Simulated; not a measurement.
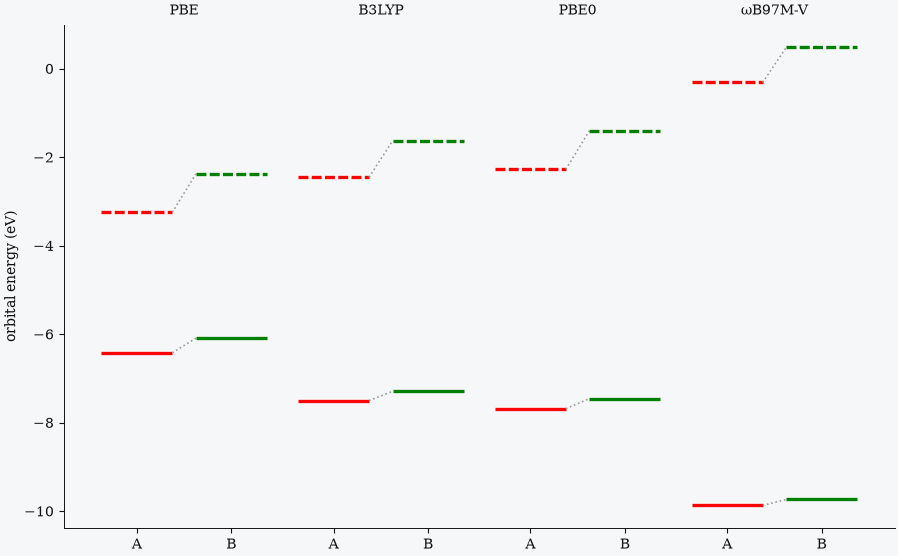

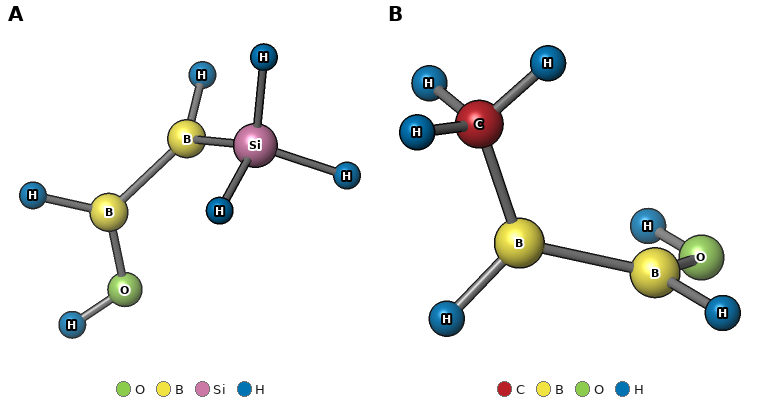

One change: A, B₂SiH₆O (SMILES OBB[SiH3]), becomes B, CH₆B₂O (SMILES CBBO). SiH₃ on B is replaced by CH₃. HOMO (solid) and LUMO (dashed) computed in def2-TZVPP at PBE0-D4/def2-TZVP geometries, both minima by their frequencies, gas phase. Empty levels above zero depend strongly on the basis.

What does the change do to HOMO and LUMO?

PBE: the HOMO rises by 0.33 eV, the LUMO rises by 0.87 eV, and the separation goes from 3.17 to 3.71 eV. B3LYP: the HOMO rises by 0.21 eV, the LUMO rises by 0.83 eV, and the separation goes from 5.05 to 5.66 eV. PBE0: the HOMO rises by 0.23 eV, the LUMO rises by 0.88 eV, and the separation goes from 5.41 to 6.05 eV. ωB97M-V: the HOMO rises by 0.14 eV, the LUMO rises by 0.79 eV, and the separation goes from 9.56 to 10.22 eV.

Do the functionals agree on the effect?

They agree on the direction for both levels; the HOMO shift lies between 0.14 and 0.33 eV and the LUMO shift between 0.79 and 0.88 eV, while the separations themselves differ by up to 6.5 eV between functionals.

Known limits of this run: one conformer of each flexible molecule.
